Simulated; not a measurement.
A series of calculations on Si$_{2}$H$_{4}$O and related structures

**1. Relaxation**

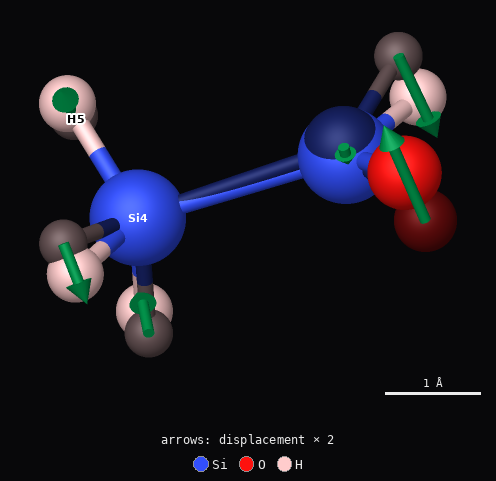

A relaxation of Si2H4O. The starting structure is drawn faded, the final one solid; green arrows show the displacements, 2 times their true length. The two geometries are superimposed by the best rigid fit.

Style: ball-and-stick. Shown from a free direction.

It is one of the separated products of a reaction.

The calculation used RKS PBE0-D4/def2-TZVP. Settings: force threshold 0.005 eV/Å; at most 200 steps.

Q: Describe the change and its energy.

A: The largest move after the best rigid fit is that of the O atom, 0.62 Å. By element the largest moves are O 0.62 Å, H 0.53 Å, Si 0.13 Å. Some distances before and after: O–Si 1.531 → 1.522 Å, H–Si 1.489 → 1.481 Å. Bond angles that change, for instance: H–Si–Si 111.5° → 114.4°, H–Si–H 108.5° → 110.8°, Si–Si–H 110.6° → 108.2°. Among other motions, groups turn about Si–Si by about 40°. Over 20 accepted moves (22 points after the start) the energy falls by 9.36 kJ/mol. The largest force component goes from 0.67 to 0.0044 eV/Å. The line search rejected the trial steps at points 8, 9 of the run, counted from 0. The forces were under the threshold at step 19 (counted from 0), but the run went on from there. The run took 25 s on 4 threads of Arm Neoverse V1, on a shared host.

**2. Relaxation**

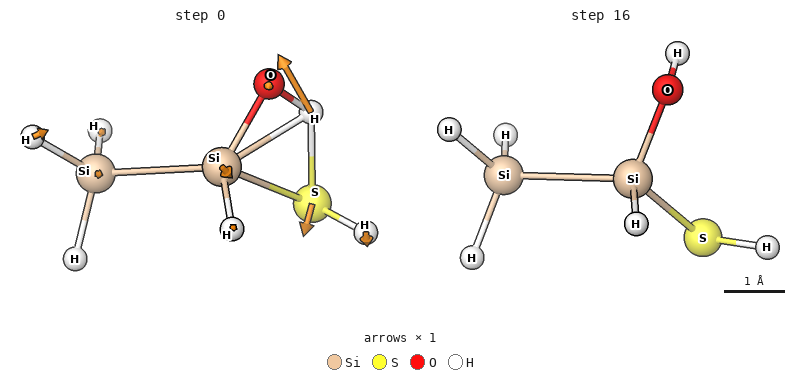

The structure of Si$_{2}$H$_{6}$SO (started from a transition state, displaced along its imaginary mode) before (left) and after (right) a relaxation, at one scale. The orange arrows give the displacements, at their true length.

A ball-and-stick model, seen face on.

All numbers below come from RKS PBE0-D4/def2-TZVP.

Input
```yaml
crystal:
  periodic: [false, false, false]
  atoms:
    - {symbol: Si, position_ang: [-0.021952, 0.771181, -0.031782]}
    - {symbol: S, position_ang: [1.113730, -0.132307, -1.823862]}
    - {symbol: O, position_ang: [-1.096873, 1.311341, -1.088826]}
    - {symbol: H, position_ang: [-0.382153, 0.719586, -1.936097]}
    - {symbol: H, position_ang: [0.966850, 1.705960, 0.581548]}
    - {symbol: Si, position_ang: [-0.527123, -1.044880, 1.373486]}
    - {symbol: H, position_ang: [1.812436, 0.999331, -2.069267]}
    - {symbol: H, position_ang: [0.733542, -1.538572, 1.999126]}
    - {symbol: H, position_ang: [-1.119445, -2.129943, 0.546953]}
    - {symbol: H, position_ang: [-1.479013, -0.661696, 2.448621]}
basis:
  gaussian: {orbitals: def2-TZVP}
hamiltonian: {xc: pbe0, dispersion: d4}
relax: {f_tol: 0.005, max_steps: 200}
```

Launched with:
```bash
dft run in.yaml --threads 4 --pin off --events-out ev --progress --plain --max-ram 9574MiB
```

**Summarise the run.**

H4 moves most after the best rigid fit: 1.18 Å. Largest moves by element: H 1.18 Å, S 0.59 Å, Si 0.32 Å, O 0.16 Å. Near-neighbour distances that change, for instance: S2–H4 1.725 → 3.325 Å, Si1–H4 1.939 → 2.252 Å, O3–H4 1.257 → 0.959 Å, Si1–S2 2.306 → 2.140 Å. Bond angles that change, for instance: Si1–O3–H4 84.5° → 117.0°, S2–Si1–O3 87.1° → 112.9°, O3–Si1–H5 120.3° → 103.9°. Among other motions, groups turn about Si1–O3 by about 50°. After 15 accepted moves (16 points after the start) the energy has fallen by 161.0 kJ/mol. The largest force component goes from 1.9 to 0.0015 eV/Å. The line search rejected the trial step at point 9 of the run, counted from 0. The run took 50 s on 4 threads of Arm Neoverse V1, with other jobs on the host.

**3. Reaction**

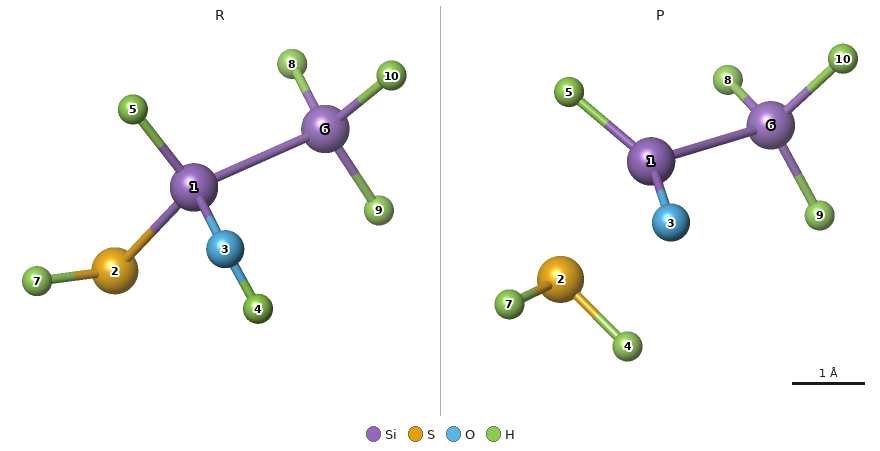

Reactant (R) and product (P) of one elementary step of Si2H6SO. The picture is a ball-and-stick view, seen from a free direction.

Stationary points at PBE0-D4/def2-TZVP, single-point energies with CCSD(T)/CBS, B3LYP-D4, RPA@PBE, BHLYP-D4, CCSD(T), r2SCAN0-D4 (def2-TZVPP where no basis is named). The energies are electronic, without zero-point or thermal terms, and both ends are the minima reached downhill from the saddle, with any fragments still in contact. CCSD(T)/CBS stands for a frozen-core estimate: MP2 correlation extrapolated from def2-TZVPP and def2-QZVPP, CCSD(T) minus MP2 from the smaller set.

R:
```xyz
10

Si    0.2300    0.6709   -0.2024
S     1.6174   -0.2765   -1.5282
O    -1.0216    1.3957   -0.9939
H    -1.5063    0.8601   -1.6248
H     0.8921    1.7865    0.5144
Si   -0.4549   -1.0449    1.2431
H     2.0677    0.8692   -2.0693
H     0.6964   -1.5323    2.0480
H    -1.0053   -2.1804    0.4524
H    -1.5154   -0.5483    2.1605
```

P:
```xyz
10

Si   -0.1291    1.0382    0.1756
S     1.3187   -0.0089   -1.6500
O    -1.1986    1.7596   -0.6489
H     0.2083   -0.4546   -2.2644
H     1.0700    1.7394    0.7408
Si   -0.5620   -0.9785    1.3063
H     1.2573    1.1715   -2.2928
H     0.7060   -1.5703    1.8194
H    -1.1869   -1.9474    0.3643
H    -1.4835   -0.7490    2.4496
```

> What is the transition state like, and how high is the barrier?

Counted by bonded pieces, R holds Si₂H₆SO and P holds H₂S + Si₂H₄O. From R over the saddle to P, a bond forms: S2–H4 (3.33 → 1.43 → 1.35 Å). Bonds break: Si1–S2 (2.14 → 2.46 → 2.55 Å), O3–H4 (0.96 → 1.72 → 3.08 Å). The saddle has one imaginary mode, 522i cm⁻¹. With CCSD(T)/CBS the barrier is 221.9 kJ/mol from R and 16.3 kJ/mol from P, and P lies 205.7 kJ/mol above R. By Pauling bond orders of the changing bonds the saddle lies closer to P, the higher end, as Hammond's postulate suggests.

```csv
level,barrier from R (kJ/mol),barrier from P (kJ/mol),P less R (kJ/mol)
CCSD(T)/CBS,221.9,16.3,205.7
B3LYP-D4,212.3,18.6,193.7
RPA@PBE,213.4,21.3,192.1
BHLYP-D4,239.5,23.0,216.6
CCSD(T),222.2,18.3,203.8
r2SCAN0-D4,227.4,13.5,213.9
```

Against CCSD(T)/CBS, CCSD(T) comes closest on the barrier from R (+0.2 kJ/mol) and BHLYP-D4 misses most (+17.6 kJ/mol).

Saddle geometry:

```xyz
10

Si   -0.1264    0.8410    0.0313
S     1.0657   -0.1306   -1.8838
O    -1.1859    1.3935   -0.9613
H    -0.1507    0.5883   -2.0746
H     0.9553    1.7101    0.5915
Si   -0.5282   -1.0413    1.3752
H     1.8127    0.9725   -2.0629
H     0.7498   -1.5291    1.9624
H    -1.1302   -2.1179    0.5455
H    -1.4622   -0.6865    2.4767
```

The saddle point in the same view, with dashed sticks for the bonds that form or break:

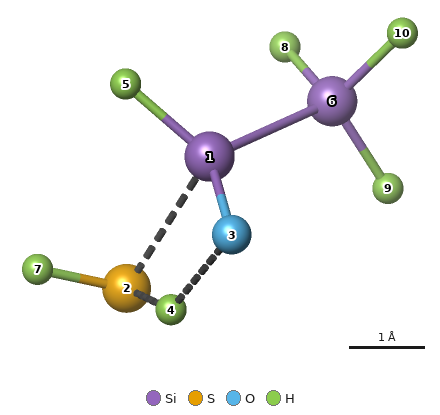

**4. Reaction**

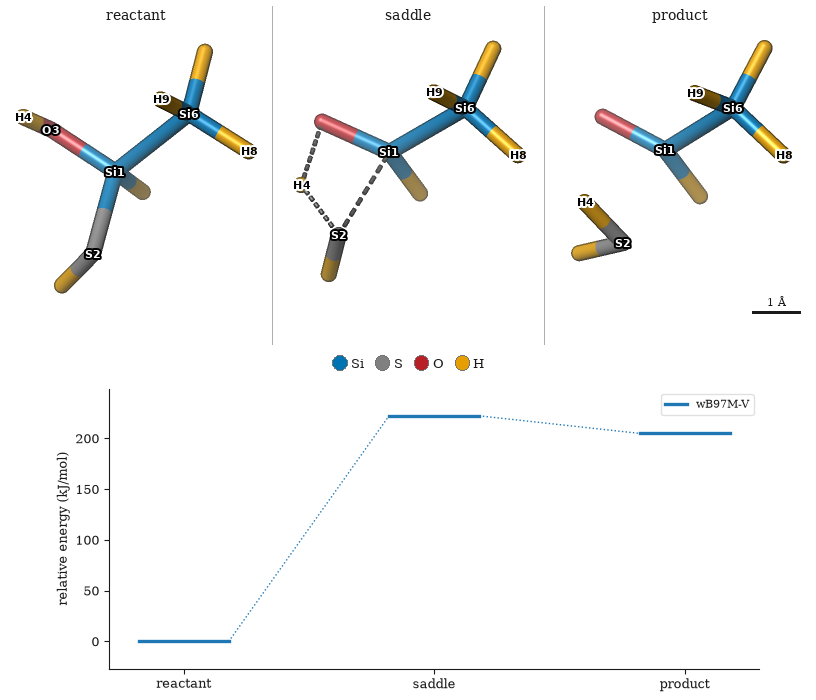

A reaction step of Si2H6SO, with its energy diagram. The picture is a stick view, seen from a free direction. Dashed sticks mark bonds that form or break.

Stationary points at PBE0-D4/def2-TZVP, single-point energies with wB97M-V (def2-TZVPP where no basis is named). The energies are electronic, without zero-point or thermal terms, and both ends are the minima reached downhill from the saddle, with any fragments still in contact.

Describe the step and its energetics.

Counted by bonded pieces, the reactant holds Si₂H₆SO and the product holds H₂S + Si₂H₄O. From the reactant over the saddle to the product, a bond forms: H–S (3.33 → 1.43 → 1.35 Å). Bonds break: S–Si (2.14 → 2.46 → 2.55 Å), H–O (0.96 → 1.72 → 3.08 Å). The saddle has one imaginary mode, 522i cm⁻¹. With wB97M-V the barrier is 222.3 kJ/mol from the reactant and 17.3 kJ/mol from the product, and the product lies 205.0 kJ/mol above the reactant. By Pauling bond orders of the changing bonds the saddle lies closer to the product, the higher end, as Hammond's postulate suggests.
